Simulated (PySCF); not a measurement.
# CH₈SeSi₃: core binding energies at several levels of theory, part 4 of 4

PySCF 2.14.0. Atoms count from 0. The steps go on from the part before.

**9. Core holes by ΔSCF: SCAN, X2C**

Job settings and geometry (Å):

```
{"job": {"kind": "xps", "basis": "def2-TZVP"}, "charge": 0, "multiplicity": 1}
Si    -2.236719     0.186980    -0.848385
Si    -0.206738     0.947699     0.033963
C      0.684880    -0.305676     1.148638
Si     2.078190    -0.654418    -0.083820
Se     1.402401     0.915468    -1.623788
H     -2.683754     1.100035    -1.944697
H     -2.019810    -1.182399    -1.409062
H     -3.308527     0.121165     0.195133
H     -0.344584     2.304535     0.649436
H      1.052085     0.158354     2.077055
H      0.084516    -1.190137     1.410042
H      2.049653    -2.041741    -0.635823
H      3.450908    -0.377843     0.436274
```

Level: delta-SCF UKS SCAN, def2-TZVP on the ionised atom, pcseg-1 elsewhere, spin-free X2C.

The log of the run:

```text
ground state, core basis on atom 0 (Si), 154 functions
  cycle   1  E = -3336.46496235  |g| = 4.67e-01
  cycle   2  E = -3336.39254195  |g| = 6.45e-01
  cycle   3  E = -3336.52812784  |g| = 4.79e-02
  cycle   4  E = -3336.52891242  |g| = 2.44e-02
  cycle   5  E = -3336.52911863  |g| = 9.01e-03
  cycle   6  E = -3336.52914232  |g| = 2.99e-03
  cycle   7  E = -3336.52914556  |g| = 8.39e-04
  cycle   8  E = -3336.52914666  |g| = 3.16e-04
  E(ground) = -3336.59245155 Eh
hole in Si 1s of atom 0
  cycle   1  E = -3267.58459385  |g| = 2.95e+00
  cycle   2  E = -3265.85000670  |g| = 2.18e+00
  cycle   3  E = -3262.56238968  |g| = 2.16e+00
  cycle   4  E = -3268.45814166  |g| = 3.12e-01
  cycle   5  E = -3268.48372159  |g| = 2.57e-01
  cycle   6  E = -3268.53185516  |g| = 6.52e-02
  cycle   7  E = -3268.53448502  |g| = 3.06e-02
  cycle   8  E = -3268.53508668  |g| = 7.85e-03
  cycle   9  E = -3268.53512654  |g| = 2.11e-03
  cycle  10  E = -3268.53513187  |g| = 7.52e-04
  cycle  11  E = -3268.53512930  |g| = 3.58e-04
  E(ion) = -3268.60661724 Eh   <S^2> = 0.7525   hole on atom = 1.000   binding energy = 1849.989 eV
hole in Si 2p of atom 0
  cycle   1  E = -3332.25773807  |g| = 1.18e+00
  cycle   2  E = -3330.90552718  |g| = 1.53e+00
  cycle   3  E = -3332.33331167  |g| = 5.41e-01
  cycle   4  E = -3332.57093434  |g| = 1.53e-01
  cycle   5  E = -3332.57954030  |g| = 1.03e-01
  cycle   6  E = -3332.58700754  |g| = 3.35e-02
  cycle   7  E = -3332.58774414  |g| = 7.72e-03
  cycle   8  E = -3332.58778295  |g| = 3.03e-03
  cycle   9  E = -3332.58778882  |g| = 8.64e-04
  cycle  10  E = -3332.58778918  |g| = 2.99e-04
  E(ion) = -3332.66398421 Eh   <S^2> = 0.7527   hole on atom = 1.003   binding energy = 106.899 eV
  2p3/2 = 106.698 eV   2p1/2 = 107.308 eV
ground state, core basis on atom 1 (Si), 154 functions
  cycle   1  E = -3336.53368213  |g| = 4.69e-02
  cycle   2  E = -3336.53338623  |g| = 4.78e-02
  cycle   3  E = -3336.53394889  |g| = 1.56e-02
  cycle   4  E = -3336.53403308  |g| = 2.85e-03
  cycle   5  E = -3336.53403548  |g| = 6.98e-04
  cycle   6  E = -3336.53403357  |g| = 2.57e-04
  E(ground) = -3336.59789073 Eh
hole in Si 1s of atom 1
  cycle   1  E = -3267.56406088  |g| = 2.96e+00
  cycle   2  E = -3266.93269953  |g| = 2.05e+00
  cycle   3  E = -3267.62178193  |g| = 1.03e+00
  cycle   4  E = -3268.45495319  |g| = 3.09e-01
  cycle   5  E = -3268.50786994  |g| = 1.61e-01
  cycle   6  E = -3268.52516206  |g| = 4.46e-02
  cycle   7  E = -3268.52636453  |g| = 1.41e-02
  cycle   8  E = -3268.52651527  |g| = 3.91e-03
  cycle   9  E = -3268.52652424  |g| = 1.58e-03
  cycle  10  E = -3268.52652784  |g| = 7.35e-04
  cycle  11  E = -3268.52652894  |g| = 3.82e-04
  E(ion) = -3268.59875163 Eh   <S^2> = 0.7534   hole on atom = 1.000   binding energy = 1850.351 eV
hole in Si 2p of atom 1
  cycle   1  E = -3332.23934813  |g| = 1.19e+00
  cycle   2  E = -3331.55054654  |g| = 1.41e+00
  cycle   3  E = -3332.39619177  |g| = 4.86e-01
  cycle   4  E = -3332.56285635  |g| = 1.59e-01
  cycle   5  E = -3332.57689389  |g| = 8.27e-02
  cycle   6  E = -3332.58175201  |g| = 1.72e-02
  cycle   7  E = -3332.58194210  |g| = 5.17e-03
  cycle   8  E = -3332.58195931  |g| = 1.74e-03
  cycle   9  E = -3332.58196142  |g| = 7.36e-04
  cycle  10  E = -3332.58196156  |g| = 3.59e-04
  E(ion) = -3332.65882972 Eh   <S^2> = 0.7538   hole on atom = 1.003   binding energy = 107.187 eV
  2p3/2 = 106.943 eV   2p1/2 = 107.555 eV
ground state, core basis on atom 2 (C), 152 functions
  cycle   1  E = -3336.50790362  |g| = 1.99e-02
  cycle   2  E = -3336.50786305  |g| = 2.19e-02
  cycle   3  E = -3336.50800383  |g| = 4.49e-03
  cycle   4  E = -3336.50800465  |g| = 1.78e-03
  cycle   5  E = -3336.50801223  |g| = 4.96e-04
  E(ground) = -3336.61302517 Eh
hole in C 1s of atom 2
  cycle   1  E = -3325.25978484  |g| = 1.48e+00
  cycle   2  E = -3324.02494469  |g| = 1.94e+00
  cycle   3  E = -3325.66904068  |g| = 5.09e-01
  cycle   4  E = -3325.75393656  |g| = 3.27e-01
  cycle   5  E = -3325.83195941  |g| = 8.61e-02
  cycle   6  E = -3325.83622379  |g| = 1.04e-02
  cycle   7  E = -3325.83630222  |g| = 5.08e-03
  cycle   8  E = -3325.83632603  |g| = 2.33e-03
  cycle   9  E = -3325.83633231  |g| = 1.08e-03
  cycle  10  E = -3325.83633319  |g| = 3.33e-04
  E(ion) = -3325.94006188 Eh   <S^2> = 0.7684   hole on atom = 1.000   binding energy = 290.426 eV
ground state, core basis on atom 3 (Si), 154 functions
  cycle   1  E = -3336.53427571  |g| = 4.37e-02
  cycle   2  E = -3336.53398043  |g| = 4.55e-02
  cycle   3  E = -3336.53445589  |g| = 1.58e-02
  cycle   4  E = -3336.53453236  |g| = 2.23e-03
  cycle   5  E = -3336.53453304  |g| = 7.31e-04
  cycle   6  E = -3336.53453461  |g| = 2.02e-04
  E(ground) = -3336.59850456 Eh
hole in Si 1s of atom 3
  cycle   1  E = -3267.56335443  |g| = 2.95e+00
  cycle   2  E = -3266.83175868  |g| = 2.07e+00
  cycle   3  E = -3267.63937323  |g| = 1.01e+00
  cycle   4  E = -3268.43497232  |g| = 3.29e-01
  cycle   5  E = -3268.49191429  |g| = 1.83e-01
  cycle   6  E = -3268.51403707  |g| = 4.93e-02
  cycle   7  E = -3268.51554670  |g| = 1.46e-02
  cycle   8  E = -3268.51569721  |g| = 4.57e-03
  cycle   9  E = -3268.51571729  |g| = 1.25e-03
  cycle  10  E = -3268.51571629  |g| = 5.57e-04
  cycle  11  E = -3268.51571727  |g| = 3.14e-04
  E(ion) = -3268.58773176 Eh   <S^2> = 0.7530   hole on atom = 1.000   binding energy = 1850.667 eV
hole in Si 2p of atom 3
  cycle   1  E = -3332.23893867  |g| = 1.19e+00
  cycle   2  E = -3331.60344617  |g| = 1.36e+00
  cycle   3  E = -3332.38665024  |g| = 4.83e-01
  cycle   4  E = -3332.55456392  |g| = 1.56e-01
  cycle   5  E = -3332.56765504  |g| = 8.24e-02
  cycle   6  E = -3332.57236630  |g| = 1.83e-02
  cycle   7  E = -3332.57257873  |g| = 5.34e-03
  cycle   8  E = -3332.57259482  |g| = 1.58e-03
  cycle   9  E = -3332.57259733  |g| = 4.39e-04
  E(ion) = -3332.64915621 Eh   <S^2> = 0.7532   hole on atom = 1.003   binding energy = 107.467 eV
  2p3/2 = 107.225 eV   2p1/2 = 107.837 eV
```

Wall time 51 s (1 thread of Arm Neoverse V1, shared host); peak memory 0.46 GiB.

Binding energies by hole, beside the orbital energy of the ground state; the difference holds orbital relaxation and, for a density functional, its self-interaction error:

```csv
hole,stands for,environment,ΔSCF (eV; 2p as the shell's mean),−ε (eV),⟨S²⟩
Si1s on Si0,Si0,"silicon bonded to Si, 3 H",1849.99,1794.3,0.752
Si2p on Si0,Si0,"silicon bonded to Si, 3 H",106.90,96.3,0.753
Si1s on Si1,Si1,"silicon bonded to C, Se, Si, H, in a 4-membered ring",1850.35,1795.0,0.753
Si2p on Si1,Si1,"silicon bonded to C, Se, Si, H, in a 4-membered ring",107.15,96.9,0.754
C1s on C2,C2,sp3 CH2 bonded to 2 Si,290.43,273.7,0.768
Si1s on Si3,Si3,"silicon bonded to C, Se, 2 H, in a 4-membered ring",1850.67,1795.0,0.753
Si2p on Si3,Si3,"silicon bonded to C, Se, 2 H, in a 4-membered ring",107.43,96.9,0.753
```

With the spin-orbit splitting: Si0 2p3/2 106.70, 2p1/2 107.31 eV; Si1 2p3/2 106.94, 2p1/2 107.56 eV; Si3 2p3/2 107.22, 2p1/2 107.84 eV. The table gives each 2p level as the mean over the whole 2p shell (two parts 2p3/2, one part 2p1/2), which differs a little from the single hole in the log.

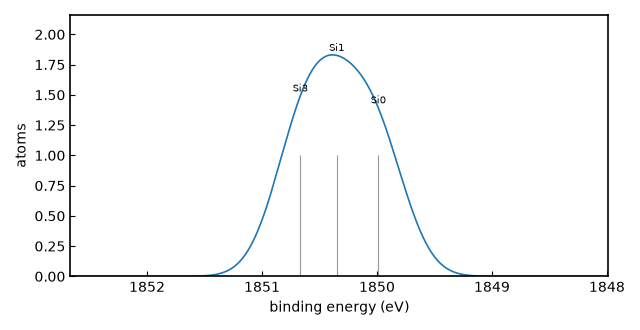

The Si1s photoelectron lines, weighted by the number of atoms. Lines are broadened to a width of 0.60 eV (Gaussian).

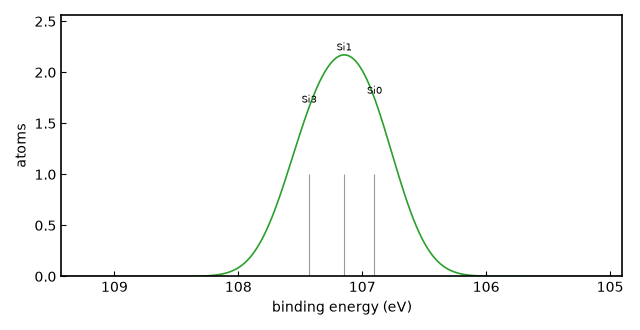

The Si2p photoelectron lines, weighted by the number of atoms. Lines are broadened to a width of 0.60 eV (Gaussian).

**10. Core-electron binding energies: SCAN, non-relativistic**

The job, as its differences from that of step 9:

```diff
@@ -1,2 +1,2 @@
-{"job": {"kind": "xps", "basis": "def2-TZVP"}, "charge": 0, "multiplicity": 1}
+{"job": {"kind": "xps", "x2c": false}, "charge": 0, "multiplicity": 1}
 Si    -2.236719     0.186980    -0.848385
```

Method: delta-SCF UKS SCAN, pcX-2 on the ionised atom, pcseg-1 elsewhere, non-relativistic.

The log of the run:

```text
ground state, core basis on atom 0 (Si), 177 functions
  cycle   1  E = -3312.77461179  |g| = 5.23e-01
  cycle   2  E = -3312.71774266  |g| = 5.99e-01
  cycle   3  E = -3312.82708093  |g| = 9.97e-02
  cycle   4  E = -3312.83013874  |g| = 2.54e-02
  cycle   5  E = -3312.83035660  |g| = 1.13e-02
  cycle   6  E = -3312.83039070  |g| = 2.68e-03
  cycle   7  E = -3312.83039777  |g| = 9.17e-04
  cycle   8  E = -3312.83039691  |g| = 2.99e-04
  E(ground) = -3312.89209855 Eh
hole in Si 1s of atom 0
  cycle   1  E = -3244.07381018  |g| = 4.32e+00
  cycle   2  E = -3242.52007770  |g| = 2.51e+00
  cycle   3  E = -3236.77902231  |g| = 2.24e+00
  cycle   4  E = -3245.00655678  |g| = 3.90e-01
  cycle   5  E = -3245.08826628  |g| = 2.71e-01
  cycle   6  E = -3245.13417721  |g| = 8.03e-02
  cycle   7  E = -3245.13793424  |g| = 3.79e-02
  cycle   8  E = -3245.13890100  |g| = 7.41e-03
  cycle   9  E = -3245.13893404  |g| = 2.87e-03
  cycle  10  E = -3245.13893785  |g| = 8.43e-04
  cycle  11  E = -3245.13893890  |g| = 3.65e-04
  E(ion) = -3245.20762894 Eh   <S^2> = 0.7528   hole on atom = 1.000   binding energy = 1841.788 eV
hole in Si 2p of atom 0
  cycle   1  E = -3308.56316255  |g| = 1.22e+00
  cycle   2  E = -3307.55966483  |g| = 1.49e+00
  cycle   3  E = -3308.70248878  |g| = 4.83e-01
  cycle   4  E = -3308.88015126  |g| = 1.63e-01
  cycle   5  E = -3308.89223731  |g| = 8.83e-02
  cycle   6  E = -3308.89753723  |g| = 3.06e-02
  cycle   7  E = -3308.89815516  |g| = 8.62e-03
  cycle   8  E = -3308.89819383  |g| = 3.28e-03
  cycle   9  E = -3308.89820150  |g| = 9.04e-04
  cycle  10  E = -3308.89820126  |g| = 3.13e-04
  E(ion) = -3308.97158134 Eh   <S^2> = 0.7530   hole on atom = 1.002   binding energy = 106.683 eV
  2p3/2 = 106.479 eV   2p1/2 = 107.095 eV
ground state, core basis on atom 1 (Si), 177 functions
  cycle   1  E = -3312.83319184  |g| = 2.75e-02
  cycle   2  E = -3312.83314507  |g| = 2.19e-02
  cycle   3  E = -3312.83326791  |g| = 1.13e-02
  cycle   4  E = -3312.83331228  |g| = 3.21e-03
  cycle   5  E = -3312.83331065  |g| = 7.09e-04
  cycle   6  E = -3312.83331063  |g| = 1.31e-04
  E(ground) = -3312.89544802 Eh
hole in Si 1s of atom 1
  cycle   1  E = -3244.04959916  |g| = 4.32e+00
  cycle   2  E = -3243.47386108  |g| = 2.42e+00
  cycle   3  E = -3243.97183714  |g| = 1.20e+00
  cycle   4  E = -3244.96109652  |g| = 4.80e-01
  cycle   5  E = -3245.10445725  |g| = 1.83e-01
  cycle   6  E = -3245.12172453  |g| = 9.06e-02
  cycle   7  E = -3245.12690236  |g| = 1.96e-02
  cycle   8  E = -3245.12716863  |g| = 5.77e-03
  cycle   9  E = -3245.12718976  |g| = 2.29e-03
  cycle  10  E = -3245.12719327  |g| = 8.19e-04
  cycle  11  E = -3245.12719310  |g| = 4.70e-04
  E(ion) = -3245.19642016 Eh   <S^2> = 0.7535   hole on atom = 1.000   binding energy = 1842.184 eV
hole in Si 2p of atom 1
  cycle   1  E = -3308.54093586  |g| = 1.24e+00
  cycle   2  E = -3307.89236386  |g| = 1.46e+00
  cycle   3  E = -3308.72612069  |g| = 4.61e-01
  cycle   4  E = -3308.86900973  |g| = 1.65e-01
  cycle   5  E = -3308.88463689  |g| = 7.66e-02
  cycle   6  E = -3308.88867405  |g| = 1.76e-02
  cycle   7  E = -3308.88885202  |g| = 7.04e-03
  cycle   8  E = -3308.88888151  |g| = 1.91e-03
  cycle   9  E = -3308.88888630  |g| = 8.59e-04
  cycle  10  E = -3308.88888529  |g| = 3.75e-04
  E(ion) = -3308.96280756 Eh   <S^2> = 0.7540   hole on atom = 1.002   binding energy = 107.013 eV
  2p3/2 = 106.764 eV   2p1/2 = 107.382 eV
ground state, core basis on atom 2 (C), 166 functions
  cycle   1  E = -3312.79774734  |g| = 4.20e-02
  cycle   2  E = -3312.79768607  |g| = 2.37e-02
  cycle   3  E = -3312.79777657  |g| = 1.63e-02
  cycle   4  E = -3312.79784928  |g| = 2.74e-03
  cycle   5  E = -3312.79785442  |g| = 5.96e-04
  cycle   6  E = -3312.79785319  |g| = 1.70e-04
  E(ground) = -3312.90033768 Eh
hole in C 1s of atom 2
  cycle   1  E = -3301.55263626  |g| = 1.51e+00
  cycle   2  E = -3300.34137975  |g| = 2.07e+00
  cycle   3  E = -3302.02497643  |g| = 4.42e-01
  cycle   4  E = -3302.06417209  |g| = 3.28e-01
  cycle   5  E = -3302.14255090  |g| = 7.65e-02
  cycle   6  E = -3302.14566599  |g| = 9.45e-03
  cycle   7  E = -3302.14573156  |g| = 5.38e-03
  cycle   8  E = -3302.14575602  |g| = 2.17e-03
  cycle   9  E = -3302.14576029  |g| = 1.16e-03
  cycle  10  E = -3302.14576044  |g| = 2.94e-04
  E(ion) = -3302.24723396 Eh   <S^2> = 0.7703   hole on atom = 1.000   binding energy = 289.886 eV
ground state, core basis on atom 3 (Si), 177 functions
  cycle   1  E = -3312.83388945  |g| = 2.43e-02
  cycle   2  E = -3312.83384468  |g| = 1.85e-02
  cycle   3  E = -3312.83389928  |g| = 1.19e-02
  cycle   4  E = -3312.83395199  |g| = 2.23e-03
  cycle   5  E = -3312.83394840  |g| = 4.27e-04
  E(ground) = -3312.89617778 Eh
hole in Si 1s of atom 3
  cycle   1  E = -3244.04934815  |g| = 4.32e+00
  cycle   2  E = -3243.37053046  |g| = 2.44e+00
  cycle   3  E = -3243.99152040  |g| = 1.18e+00
  cycle   4  E = -3244.94572368  |g| = 4.86e-01
  cycle   5  E = -3245.08688010  |g| = 2.10e-01
  cycle   6  E = -3245.11167353  |g| = 8.95e-02
  cycle   7  E = -3245.11668917  |g| = 2.08e-02
  cycle   8  E = -3245.11699150  |g| = 6.25e-03
  cycle   9  E = -3245.11701394  |g| = 1.92e-03
  cycle  10  E = -3245.11701477  |g| = 5.85e-04
  cycle  11  E = -3245.11701920  |g| = 3.66e-04
  E(ion) = -3245.18599688 Eh   <S^2> = 0.7531   hole on atom = 1.000   binding energy = 1842.488 eV
hole in Si 2p of atom 3
  cycle   1  E = -3308.54093856  |g| = 1.23e+00
  cycle   2  E = -3307.93440371  |g| = 1.42e+00
  cycle   3  E = -3308.71559791  |g| = 4.61e-01
  cycle   4  E = -3308.86113159  |g| = 1.62e-01
  cycle   5  E = -3308.87582690  |g| = 7.70e-02
  cycle   6  E = -3308.87982383  |g| = 1.92e-02
  cycle   7  E = -3308.88003818  |g| = 6.72e-03
  cycle   8  E = -3308.88006628  |g| = 1.81e-03
  cycle   9  E = -3308.88006868  |g| = 5.08e-04
  cycle  10  E = -3308.88006857  |g| = 2.19e-04
  E(ion) = -3308.95366712 Eh   <S^2> = 0.7534   hole on atom = 1.002   binding energy = 107.281 eV
  2p3/2 = 107.036 eV   2p1/2 = 107.654 eV
```

Run time: 52 s. Hardware: 1 thread of Arm Neoverse V1, shared host; peak memory 0.58 GiB.

The holes in one table. −ε is the ground-state orbital energy:

```csv
hole,stands for,environment,ΔSCF (eV; 2p as the shell's mean),−ε (eV),⟨S²⟩
Si1s on Si0,Si0,"silicon bonded to Si, 3 H",1841.79,1789.2,0.753
Si2p on Si0,Si0,"silicon bonded to Si, 3 H",106.68,96.2,0.753
Si1s on Si1,Si1,"silicon bonded to C, Se, Si, H, in a 4-membered ring",1842.18,1789.9,0.753
Si2p on Si1,Si1,"silicon bonded to C, Se, Si, H, in a 4-membered ring",106.97,96.9,0.754
C1s on C2,C2,sp3 CH2 bonded to 2 Si,289.89,273.7,0.770
Si1s on Si3,Si3,"silicon bonded to C, Se, 2 H, in a 4-membered ring",1842.49,1789.9,0.753
Si2p on Si3,Si3,"silicon bonded to C, Se, 2 H, in a 4-membered ring",107.24,96.9,0.753
```

With the spin-orbit splitting: Si0 2p3/2 106.48, 2p1/2 107.10 eV; Si1 2p3/2 106.76, 2p1/2 107.38 eV; Si3 2p3/2 107.04, 2p1/2 107.65 eV. The table gives each 2p level as the mean over the whole 2p shell (two parts 2p3/2, one part 2p1/2), which differs a little from the single hole in the log.

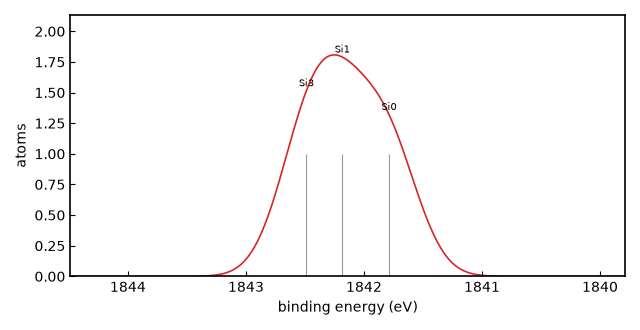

The Si1s photoelectron lines, weighted by the number of atoms. Lines are broadened to a width of 0.60 eV (Gaussian).

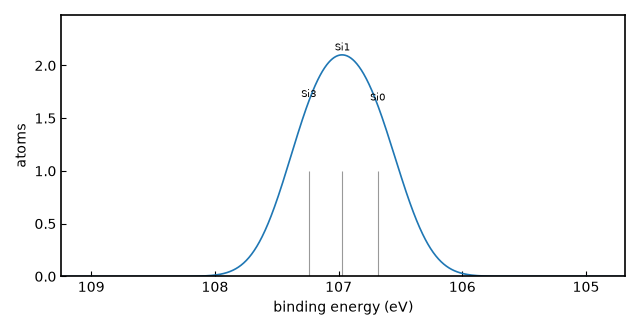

The Si2p photoelectron lines, weighted by the number of atoms. Lines are broadened to a width of 0.60 eV (Gaussian).

**11. What came out**

The summary covers parts 1 to 4.

| quantity | value |
| --- | --- |
| point group | C1 |
| rotational constants (main isotopes) | 2.17, 1.12, 0.85 GHz |
| Si1s binding energies, SCAN/pcX-2 | Si3 1846.83, Si1 1846.53, Si0 1846.13 eV |
| Si2p binding energies, SCAN/pcX-2 | Si3 107.19, Si1 106.92, Si0 106.63 eV |
| C1s binding energies, SCAN/pcX-2 | C2 289.99 eV |
| Si1s binding energies, B3LYP/pcX-2 | Si3 1845.43, Si1 1845.08, Si0 1844.75 eV |
| Si2p binding energies, B3LYP/pcX-2 | Si3 107.11, Si1 106.82, Si0 106.57 eV |
| C1s binding energies, B3LYP/pcX-2 | C2 289.96 eV |
| Si1s binding energies, PBE0/pcX-2 | Si3 1844.64, Si1 1844.35, Si0 1843.94 eV |
| Si2p binding energies, PBE0/pcX-2 | Si3 106.83, Si1 106.58, Si0 106.27 eV |
| C1s binding energies, PBE0/pcX-2 | C2 289.53 eV |
| Si1s binding energies, PBE/pcX-2 | Si3 1843.45, Si1 1843.17, Si0 1842.78 eV |
| Si2p binding energies, PBE/pcX-2 | Si3 106.46, Si1 106.21, Si0 105.93 eV |
| C1s binding energies, PBE/pcX-2 | C2 289.16 eV |
| Si1s binding energies, HF/pcX-2 | Si3 1847.78, Si1 1847.38, Si0 1847.03 eV |
| Si2p binding energies, HF/pcX-2 | Si3 106.71, Si1 106.37, Si0 106.11 eV |
| C1s binding energies, HF/pcX-2 | C2 289.70 eV |
| Si1s binding energies, SCAN/pcX-1 | Si3 1846.90, Si1 1846.58, Si0 1846.16 eV |
| Si2p binding energies, SCAN/pcX-1 | Si3 107.36, Si1 107.07, Si0 106.74 eV |
| C1s binding energies, SCAN/pcX-1 | C2 289.98 eV |
| Si1s binding energies, SCAN/def2-TZVP | Si3 1850.67, Si1 1850.35, Si0 1849.99 eV |
| Si2p binding energies, SCAN/def2-TZVP | Si3 107.43, Si1 107.15, Si0 106.90 eV |
| C1s binding energies, SCAN/def2-TZVP | C2 290.43 eV |
| Si1s binding energies, SCAN/pcX-2, non-relativistic | Si3 1842.49, Si1 1842.18, Si0 1841.79 eV |
| Si2p binding energies, SCAN/pcX-2, non-relativistic | Si3 107.24, Si1 106.97, Si0 106.68 eV |
| C1s binding energies, SCAN/pcX-2, non-relativistic | C2 289.89 eV |

In words: Single values in the summary come from the first sound run of each kind (SCAN/pcX-2), which need not be the best level. The start of the PBE0/def2-SVP relaxation was shaken at random by about 0.01 Å, so part of the energy gained, and of the first lengths quoted, undoes that. At PBE0/pcX-2: The Si1s levels kept as sound span 0.71 eV, from Si0 (silicon bonded to Si, 3 H) up to Si3 (silicon bonded to C, Se, 2 H, in a 4-membered ring). At PBE0/pcX-2: Si3 (silicon bonded to C, Se, 2 H, in a 4-membered ring) binds its Si2p electron 0.56 eV more tightly than Si0 (silicon bonded to Si, 3 H). At PBE/pcX-2: The Si1s levels kept as sound span 0.67 eV, from Si0 (silicon bonded to Si, 3 H) up to Si3 (silicon bonded to C, Se, 2 H, in a 4-membered ring). At HF/pcX-2: The Si1s levels kept as sound span 0.75 eV, from Si0 (silicon bonded to Si, 3 H) up to Si3 (silicon bonded to C, Se, 2 H, in a 4-membered ring). At SCAN/pcX-1: Si3 (silicon bonded to C, Se, 2 H, in a 4-membered ring) binds its Si2p electron 0.62 eV more tightly than Si0 (silicon bonded to Si, 3 H). At SCAN/def2-TZVP: The Si1s levels kept as sound span 0.68 eV, from Si0 (silicon bonded to Si, 3 H) up to Si3 (silicon bonded to C, Se, 2 H, in a 4-membered ring). At SCAN/def2-TZVP: The Si2p levels kept as sound span 0.53 eV, from Si0 (silicon bonded to Si, 3 H) up to Si3 (silicon bonded to C, Se, 2 H, in a 4-membered ring). At SCAN/pcX-2, non-relativistic: The Si1s levels kept as sound span 0.70 eV, from Si0 (silicon bonded to Si, 3 H) up to Si3 (silicon bonded to C, Se, 2 H, in a 4-membered ring).
